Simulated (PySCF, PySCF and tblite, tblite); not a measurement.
**C5H10O2: conformers and averaged spectra**

Which conformers does C5H10O2 (`COC(=O)C(C)C`) populate, and what do their averaged NMR parameters look like?

Programs: PySCF 2.14.0 with density-fitted response routines of our own, and tblite 0.8.0. All values are computed, except where a source is named. Atoms count from 0 throughout.

## 1. The starting structure

17 atoms, charge 0, multiplicity 1; geometry from: MMFF94s geometry.

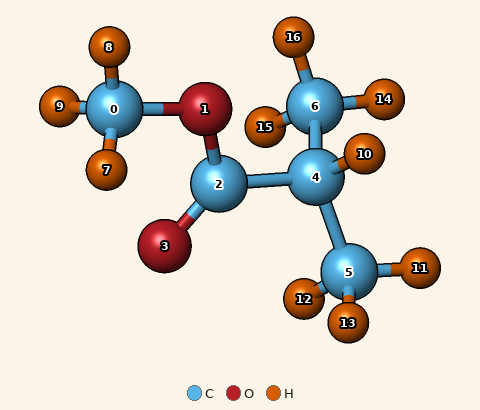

The starting geometry (carbon blue, oxygen red, hydrogen orange), atoms numbered.

## 2. GFN2-xTB relaxation, conformer 1

What the job is given:

```
{"job": {"xc": "GFN2-xTB", "basis": "xTB", "kind": "relax"}, "charge": 0, "multiplicity": 1}
C      2.829500     0.102300    -0.072500
O      1.469000     0.552900    -0.250600
C      0.546800    -0.401600     0.059600
O      0.785500    -1.525900     0.428700
C     -0.855800     0.170100    -0.138500
C     -1.882500    -0.948700    -0.320200
C     -1.219200     1.072100     1.026900
H      3.040700    -0.731400    -0.734100
H      3.490300     0.929500    -0.334000
H      3.001800    -0.169900     0.976100
H     -0.849400     0.757600    -1.074100
H     -2.875500    -0.541500    -0.522100
H     -1.951700    -1.568300     0.592200
H     -1.597200    -1.603600    -1.154000
H     -2.220900     1.508600     0.900800
H     -1.212300     0.511900     1.985800
H     -0.506000     1.897900     1.134600
```

On the command line:

```
OMP_NUM_THREADS=1 python ens_run.py task.json out
```

This one command runs the whole study; its stages follow in the order run.

Standard output:

```text
step      E/eV     max force
  0    -651.61274    1.455
  1    -651.67109    0.516
  2    -651.68132    0.413
  3    -651.68557    0.284
  4    -651.68901    0.199
  5    -651.69431    0.155
  6    -651.69619    0.122
  7    -651.69740    0.061
  8    -651.69784    0.054
  9    -651.69835    0.066
 10    -651.69886    0.073
 11    -651.69934    0.050
 12    -651.69965    0.038
 13    -651.69965    0.038
 14    -651.69976    0.028
 15    -651.69999    0.026
 16    -651.70004    0.027
 17    -651.70014    0.022
 18    -651.70021    0.023
 19    -651.70033    0.036
 20    -651.70047    0.040
 21    -651.70064    0.030
 22    -651.70080    0.036
 23    -651.70097    0.036
 24    -651.70114    0.039
 25    -651.70132    0.037
 26    -651.70149    0.027
 27    -651.70168    0.034
 28    -651.70188    0.043
 29    -651.70208    0.035
 30    -651.70223    0.026
 31    -651.70233    0.026
 32    -651.70242    0.024
 33    -651.70255    0.030
 34    -651.70271    0.037
 35    -651.70286    0.036
 36    -651.70295    0.021
 37    -651.70300    0.019
 38    -651.70306    0.017
 39    -651.70312    0.021
 40    -651.70317    0.017
 41    -651.70321    0.014
 42    -651.70324    0.016
 43    -651.70327    0.019
 44    -651.70331    0.021
 45    -651.70336    0.022
 46    -651.70341    0.018
 47    -651.70346    0.020
 48    -651.70352    0.021
 49    -651.70358    0.021
 50    -651.70363    0.020
 51    -651.70367    0.012
 52    -651.70370    0.015
 53    -651.70372    0.017
 54    -651.70374    0.017
 55    -651.70378    0.016
 56    -651.70381    0.013
 57    -651.70384    0.013
 58    -651.70388    0.015
 59    -651.70391    0.016
 60    -651.70396    0.016
 61    -651.70400    0.014
 62    -651.70403    0.017
 63    -651.70406    0.016
 64    -651.70409    0.012
 65    -651.70412    0.012
 66    -651.70415    0.012
 67    -651.70417    0.012
 68    -651.70419    0.013
 69    -651.70422    0.013
 70    -651.70425    0.016
 71    -651.70429    0.014
 72    -651.70432    0.015
 73    -651.70437    0.016
 74    -651.70442    0.019
 75    -651.70447    0.020
 76    -651.70451    0.011
 77    -651.70453    0.013
 78    -651.70455    0.010
 79    -651.70456    0.009
 80    -651.70457    0.010
 81    -651.70459    0.011
 82    -651.70461    0.014
 83    -651.70464    0.016
 84    -651.70469    0.026
 85    -651.70474    0.031
 86    -651.70481    0.029
 87    -651.70488    0.019
 88    -651.70494    0.016
 89    -651.70499    0.022
 90    -651.70504    0.025
 91    -651.70508    0.028
 92    -651.70512    0.022
 93    -651.70516    0.016
 94    -651.70520    0.015
 95    -651.70522    0.017
 96    -651.70526    0.018
 97    -651.70531    0.022
 98    -651.70538    0.026
 99    -651.70548    0.026
100    -651.70561    0.026
101    -651.70573    0.024
102    -651.70580    0.017
103    -651.70579    0.074
104    -651.70586    0.011
105    -651.70587    0.009
106    -651.70589    0.008
107    -651.70590    0.007
108    -651.70591    0.006
109    -651.70592    0.006
110    -651.70593    0.005
111    -651.70594    0.005
112    -651.70594    0.004
113    -651.70595    0.005
114    -651.70595    0.004
115    -651.70596    0.005
116    -651.70596    0.006
117    -651.70597    0.006
118    -651.70598    0.008
119    -651.70598    0.009
120    -651.70600    0.009
121    -651.70601    0.011
122    -651.70603    0.012
123    -651.70605    0.013
124    -651.70608    0.011
125    -651.70610    0.011
126    -651.70612    0.011
127    -651.70613    0.021
128    -651.70614    0.006
129    -651.70614    0.007
130    -651.70615    0.007
131    -651.70615    0.005
132    -651.70616    0.003
```

Hardware: 1 thread of Arm Neoverse V2, shared host.

Relaxing gained 0.093 eV and moved the atoms by 0.19 Å on average (rms).

**GFN2-xTB relaxation, conformer 2**

What the job is given:

```
{"job": {"xc": "GFN2-xTB", "basis": "xTB", "kind": "relax"}, "charge": 0, "multiplicity": 1}
C      2.492700    -0.118700     0.791700
O      1.063500    -0.063800     0.601800
C      0.687500     0.011100    -0.687000
O      1.437600     0.055800    -1.658300
C     -0.833000     0.059800    -0.805800
C     -1.464400    -1.218000    -0.273300
C     -1.392000     1.306500    -0.133600
H      2.957000     0.800800     0.411500
H      2.691200    -0.184300     1.866400
H      2.899000    -1.003600     0.311100
H     -1.063700     0.125700    -1.886200
H     -2.542500    -1.231000    -0.452800
H     -1.305000    -1.317900     0.818400
H     -1.019400    -2.099900    -0.755500
H     -2.472700     1.399800    -0.306300
H     -1.234000     1.277300     0.965600
H     -0.908600     2.212400    -0.508900
```

Standard output:

```text
step      E/eV     max force
  0    -651.59292    2.123
  1    -651.64685    2.106
  2    -651.67275    0.402
  3    -651.67882    0.254
  4    -651.68363    0.207
  5    -651.68736    0.194
  6    -651.69033    0.143
  7    -651.69137    0.054
  8    -651.69175    0.051
  9    -651.69209    0.056
 10    -651.69262    0.078
 11    -651.69330    0.085
 12    -651.69399    0.069
 13    -651.69453    0.048
 14    -651.69492    0.055
 15    -651.69525    0.051
 16    -651.69552    0.036
 17    -651.69552    0.036
 18    -651.69563    0.030
 19    -651.69578    0.036
 20    -651.69583    0.045
 21    -651.69592    0.044
 22    -651.69613    0.022
 23    -651.69619    0.025
 24    -651.69636    0.033
 25    -651.69648    0.037
 26    -651.69662    0.037
 27    -651.69677    0.044
 28    -651.69693    0.043
 29    -651.69707    0.029
 30    -651.69716    0.023
 31    -651.69722    0.023
 32    -651.69728    0.024
 33    -651.69736    0.025
 34    -651.69745    0.025
 35    -651.69753    0.024
 36    -651.69760    0.026
 37    -651.69766    0.027
 38    -651.69771    0.022
 39    -651.69777    0.023
 40    -651.69783    0.024
 41    -651.69786    0.017
 42    -651.69788    0.009
 43    -651.69789    0.006
 44    -651.69789    0.006
 45    -651.69790    0.009
 46    -651.69791    0.011
 47    -651.69793    0.009
 48    -651.69795    0.008
 49    -651.69796    0.009
 50    -651.69797    0.010
 51    -651.69799    0.010
 52    -651.69800    0.007
 53    -651.69800    0.007
 54    -651.69801    0.005
 55    -651.69801    0.006
 56    -651.69802    0.004
```

Gain 0.105 eV; displacement 0.06 Å root mean square.

## 3. Shieldings, conformer 1: wB97X-D/pcSseg-1 in chloroform

What the job is given:

```
{"job": {"xc": "wB97X-D", "basis": "pcSseg-1", "solvent": "chloroform", "kind": "nmr", "pop": true}, "charge": 0, "multiplicity": 1}
C      2.827177     0.031489    -0.171837
O      1.480805     0.418150    -0.412668
C      0.533314    -0.320942     0.179650
O      0.772083    -1.268790     0.879212
C     -0.849674     0.223995    -0.122663
C     -1.814522    -0.928295    -0.387131
C     -1.296802     1.050482     1.086639
H      3.048369    -0.904372    -0.688976
H      3.450606     0.834028    -0.557416
H      2.994744    -0.110011     0.897593
H     -0.774991     0.873153    -0.999154
H     -2.825248    -0.550679    -0.519676
H     -1.800897    -1.617192     0.453763
H     -1.525653    -1.473358    -1.282686
H     -2.294407     1.448257     0.916815
H     -1.316354     0.425051     1.976207
H     -0.615547     1.881063     1.257087
```

Standard output:

```text
coarse grid: 13808 points
cycle   1  E = -346.6497320451  dE =  1.105e+00  |g| = 9.201e-01  |ddm| = 3.400e+00
cycle   2  E = -346.5684031029  dE =  8.133e-02  |g| = 1.196e+00  |ddm| = 1.162e+00
cycle   3  E = -346.8058878375  dE = -2.375e-01  |g| = 1.110e-01  |ddm| = 6.744e-01
cycle   4  E = -346.8076012671  dE = -1.713e-03  |g| = 6.052e-02  |ddm| = 8.698e-02
cycle   5  E = -346.8081999093  dE = -5.986e-04  |g| = 1.071e-02  |ddm| = 3.486e-02
cycle   6  E = -346.8082244485  dE = -2.454e-05  |g| = 3.347e-03  |ddm| = 1.023e-02
cycle   7  E = -346.8082275800  dE = -3.131e-06  |g| = 7.405e-04  |ddm| = 3.408e-03
final grid: 132176 points
cycle   8  E = -346.8734027289  dE = -1.752e-04  |g| = 4.578e-03  |ddm| = 4.077e-02
cycle   9  E = -346.8734051920  dE = -2.463e-06  |g| = 4.241e-03  |ddm| = 7.490e-03
cycle  10  E = -346.8734083516  dE = -3.160e-06  |g| = 9.005e-04  |ddm| = 2.549e-03
cycle  11  E = -346.8734084718  dE = -1.202e-07  |g| = 5.087e-04  |ddm| = 1.027e-03
cycle  12  E = -346.8734085252  dE = -5.339e-08  |g| = 8.677e-05  |ddm| = 3.909e-04
cycle  13  E = -346.8734085266  dE = -1.353e-09  |g| = 3.425e-05  |ddm| = 9.310e-05
cycle  14  E = -346.8734085269  dE = -3.187e-10  |g| = 6.027e-06  |ddm| = 4.465e-05
converged SCF energy = -346.8734085269

GIAO shielding tensors (ppm)
atom      isotropic    diamagn.    paramagn.     s11        s22        s33       span
  0 C      132.715     243.466    -110.751    101.948    117.300    178.898     76.950
  1 O      145.209     402.918    -257.709    -35.476    225.210    245.892    281.368
  2 C       -1.693     255.109    -256.803    -99.764     24.837     69.847    169.610
  3 O      -59.693     406.003    -465.696   -317.344   -207.325    345.591    662.934
  4 C      148.111     247.059     -98.949    135.203    140.658    168.471     33.268
  5 C      166.722     247.249     -80.527    153.241    160.246    186.678     33.437
  6 C      164.291     247.304     -83.013    151.255    154.632    186.987     35.732
  7 H       28.061      28.624      -0.563     24.031     25.816     34.337     10.306
  8 H       27.911      27.925      -0.014     23.979     26.247     33.508      9.529
  9 H       27.633      28.975      -1.341     23.991     25.809     33.099      9.108
 10 H       29.279      33.194      -3.915     25.978     28.221     33.638      7.659
 11 H       30.854      29.809       1.045     26.613     28.520     37.429     10.816
 12 H       30.361      30.838      -0.477     26.721     29.224     35.137      8.416
 13 H       30.620      30.364       0.257     26.165     28.293     37.403     11.237
 14 H       30.626      29.813       0.813     26.574     28.077     37.226     10.652
 15 H       30.683      30.671       0.012     27.157     29.368     35.522      8.365
 16 H       30.433      30.507      -0.074     25.761     28.891     36.646     10.885
```

Wall time 23 s (1 thread of Arm Neoverse V2, shared host); peak memory 0.88 GiB.

This run: HOMO -9.98 eV, LUMO 2.25 eV; dipole 2.16 D.

## 4. Single-point energy, conformer 1: B3LYP/def2-SVP in chloroform

The job, as its differences from that of step 3:

```diff
@@ -1,2 +1,2 @@
-{"job": {"xc": "wB97X-D", "basis": "pcSseg-1", "solvent": "chloroform", "kind": "nmr", "pop": true}, "charge": 0, "multiplicity": 1}
+{"job": {"xc": "B3LYP", "basis": "def2-SVP", "solvent": "chloroform", "kind": "sp"}, "charge": 0, "multiplicity": 1}
 C      2.827177     0.031489    -0.171837
```

Standard output:

```text
coarse grid: 13808 points
cycle   1  E = -346.5194199485  dE =  8.158e-01  |g| = 9.312e-01  |ddm| = 4.099e+00
cycle   2  E = -346.1862535085  dE =  3.332e-01  |g| = 1.619e+00  |ddm| = 2.104e+00
cycle   3  E = -346.6755708250  dE = -4.893e-01  |g| = 2.611e-01  |ddm| = 1.470e+00
cycle   4  E = -346.6886303321  dE = -1.306e-02  |g| = 8.027e-02  |ddm| = 2.730e-01
cycle   5  E = -346.6896437845  dE = -1.013e-03  |g| = 2.663e-02  |ddm| = 6.851e-02
cycle   6  E = -346.6898002009  dE = -1.564e-04  |g| = 5.189e-03  |ddm| = 2.717e-02
cycle   7  E = -346.6898060843  dE = -5.883e-06  |g| = 1.297e-03  |ddm| = 5.885e-03
final grid: 132176 points
cycle   8  E = -346.7651311777  dE = -4.355e-05  |g| = 7.477e-03  |ddm| = 3.518e-02
cycle   9  E = -346.7651194126  dE =  1.177e-05  |g| = 1.057e-02  |ddm| = 1.558e-02
cycle  10  E = -346.7651441021  dE = -2.469e-05  |g| = 1.479e-03  |ddm| = 9.450e-03
cycle  11  E = -346.7651445093  dE = -4.072e-07  |g| = 2.755e-04  |ddm| = 1.219e-03
cycle  12  E = -346.7651445193  dE = -9.965e-09  |g| = 1.577e-04  |ddm| = 3.296e-04
cycle  13  E = -346.7651445239  dE = -4.689e-09  |g| = 2.445e-05  |ddm| = 1.361e-04
cycle  14  E = -346.7651445241  dE = -1.187e-10  |g| = 5.279e-06  |ddm| = 2.806e-05
converged SCF energy = -346.7651445241
```

It took 7.3 s on 1 thread of Arm Neoverse V2, shared host; peak memory 0.73 GiB.

This run: HOMO -7.56 eV, LUMO 0.30 eV; dipole 2.01 D.

## 5. Shieldings, conformer 2: wB97X-D/pcSseg-1 in chloroform

What the job is given:

```
{"job": {"xc": "wB97X-D", "basis": "pcSseg-1", "solvent": "chloroform", "kind": "nmr", "pop": false}, "charge": 0, "multiplicity": 1}
C      2.457196    -0.116192     0.805901
O      1.057481    -0.066107     0.575387
C      0.674312     0.016805    -0.704461
O      1.448726     0.048786    -1.624549
C     -0.836084     0.064541    -0.838496
C     -1.446593    -1.215029    -0.266406
C     -1.379552     1.302682    -0.124974
H      2.938473     0.782253     0.414070
H      2.587416    -0.180787     1.883151
H      2.891916    -0.988483     0.313414
H     -1.056743     0.130436    -1.908226
H     -2.527288    -1.196126    -0.386386
H     -1.213086    -1.300772     0.791820
H     -1.056504    -2.089361    -0.782648
H     -2.459370     1.354841    -0.243023
H     -1.144852     1.256960     0.935478
H     -0.942445     2.207582    -0.541163
```

Standard output:

```text
coarse grid: 13808 points
cycle   1  E = -346.6499665587  dE =  1.107e+00  |g| = 9.223e-01  |ddm| = 3.400e+00
cycle   2  E = -346.5693557032  dE =  8.061e-02  |g| = 1.196e+00  |ddm| = 1.166e+00
cycle   3  E = -346.8068465134  dE = -2.375e-01  |g| = 1.121e-01  |ddm| = 6.790e-01
cycle   4  E = -346.8086204454  dE = -1.774e-03  |g| = 6.076e-02  |ddm| = 9.005e-02
cycle   5  E = -346.8092297667  dE = -6.093e-04  |g| = 1.061e-02  |ddm| = 3.578e-02
cycle   6  E = -346.8092537911  dE = -2.402e-05  |g| = 3.296e-03  |ddm| = 1.018e-02
cycle   7  E = -346.8092568123  dE = -3.021e-06  |g| = 7.422e-04  |ddm| = 3.401e-03
final grid: 132176 points
cycle   8  E = -346.8727673338  dE = -2.153e-04  |g| = 4.332e-03  |ddm| = 4.006e-02
cycle   9  E = -346.8727706632  dE = -3.329e-06  |g| = 3.324e-03  |ddm| = 7.472e-03
cycle  10  E = -346.8727726655  dE = -2.002e-06  |g| = 8.452e-04  |ddm| = 2.311e-03
cycle  11  E = -346.8727727887  dE = -1.232e-07  |g| = 4.181e-04  |ddm| = 9.812e-04
cycle  12  E = -346.8727728233  dE = -3.456e-08  |g| = 9.069e-05  |ddm| = 3.176e-04
cycle  13  E = -346.8727728248  dE = -1.537e-09  |g| = 4.233e-05  |ddm| = 1.094e-04
cycle  14  E = -346.8727728252  dE = -4.003e-10  |g| = 8.657e-06  |ddm| = 3.990e-05
converged SCF energy = -346.8727728252

GIAO shielding tensors (ppm)
atom      isotropic    diamagn.    paramagn.     s11        s22        s33       span
  0 C      132.624     242.810    -110.186    102.066    117.460    178.347     76.280
  1 O      157.694     404.258    -246.565    -32.306    248.945    256.442    288.749
  2 C       -0.253     253.791    -254.044    -98.178     23.303     74.117    172.295
  3 O      -85.703     404.921    -490.624   -349.322   -205.466    297.680    647.003
  4 C      145.552     247.822    -102.270    129.583    137.044    170.029     40.446
  5 C      165.300     247.868     -82.568    152.816    156.613    186.472     33.656
  6 C      165.299     247.881     -82.582    152.826    156.576    186.493     33.666
  7 H       27.917      28.688      -0.771     24.056     25.599     34.096     10.040
  8 H       27.854      28.329      -0.475     23.837     26.325     33.401      9.564
  9 H       27.917      28.679      -0.762     24.057     25.600     34.094     10.038
 10 H       29.352      32.030      -2.679     26.648     27.338     34.070      7.422
 11 H       30.672      29.759       0.913     26.649     28.100     37.267     10.618
 12 H       30.508      31.367      -0.859     26.690     29.969     34.866      8.176
 13 H       30.481      30.250       0.230     26.347     28.111     36.984     10.637
 14 H       30.671      29.771       0.900     26.648     28.099     37.266     10.618
 15 H       30.508      31.376      -0.868     26.689     29.968     34.867      8.178
 16 H       30.480      30.269       0.211     26.346     28.111     36.985     10.638
```

Wall time 22 s (1 thread of Arm Neoverse V2, shared host); peak memory 0.96 GiB.

This run: HOMO -9.84 eV, LUMO 2.27 eV; dipole 2.38 D.

## 6. Single-point energy, conformer 2: B3LYP/def2-SVP in chloroform

The job, as its differences from that of step 5:

```diff
@@ -1,2 +1,2 @@
-{"job": {"xc": "wB97X-D", "basis": "pcSseg-1", "solvent": "chloroform", "kind": "nmr", "pop": false}, "charge": 0, "multiplicity": 1}
+{"job": {"xc": "B3LYP", "basis": "def2-SVP", "solvent": "chloroform", "kind": "sp"}, "charge": 0, "multiplicity": 1}
 C      2.457196    -0.116192     0.805901
```

Standard output:

```text
coarse grid: 13808 points
cycle   1  E = -346.5184977167  dE =  8.191e-01  |g| = 9.334e-01  |ddm| = 4.098e+00
cycle   2  E = -346.1884983956  dE =  3.300e-01  |g| = 1.616e+00  |ddm| = 2.274e+00
cycle   3  E = -346.6755194135  dE = -4.870e-01  |g| = 2.588e-01  |ddm| = 1.627e+00
cycle   4  E = -346.6884570603  dE = -1.294e-02  |g| = 8.037e-02  |ddm| = 2.715e-01
cycle   5  E = -346.6894895335  dE = -1.032e-03  |g| = 2.627e-02  |ddm| = 6.841e-02
cycle   6  E = -346.6896410512  dE = -1.515e-04  |g| = 4.930e-03  |ddm| = 2.635e-02
cycle   7  E = -346.6896461947  dE = -5.143e-06  |g| = 1.342e-03  |ddm| = 5.255e-03
final grid: 132176 points
cycle   8  E = -346.7645111101  dE = -4.319e-05  |g| = 7.440e-03  |ddm| = 3.434e-02
cycle   9  E = -346.7644988369  dE =  1.227e-05  |g| = 1.063e-02  |ddm| = 1.588e-02
cycle  10  E = -346.7645238374  dE = -2.500e-05  |g| = 1.658e-03  |ddm| = 9.902e-03
cycle  11  E = -346.7645243538  dE = -5.164e-07  |g| = 2.484e-04  |ddm| = 1.391e-03
cycle  12  E = -346.7645243607  dE = -6.865e-09  |g| = 1.580e-04  |ddm| = 2.903e-04
cycle  13  E = -346.7645243655  dE = -4.782e-09  |g| = 1.828e-05  |ddm| = 1.287e-04
cycle  14  E = -346.7645243656  dE = -7.230e-11  |g| = 4.582e-06  |ddm| = 2.315e-05
converged SCF energy = -346.7645243656
```

Wall time 7.8 s (1 thread of Arm Neoverse V2, shared host); peak memory 0.73 GiB.

This run: HOMO -7.42 eV, LUMO 0.33 eV; dipole 2.17 D.

[end of part 1 of 2]
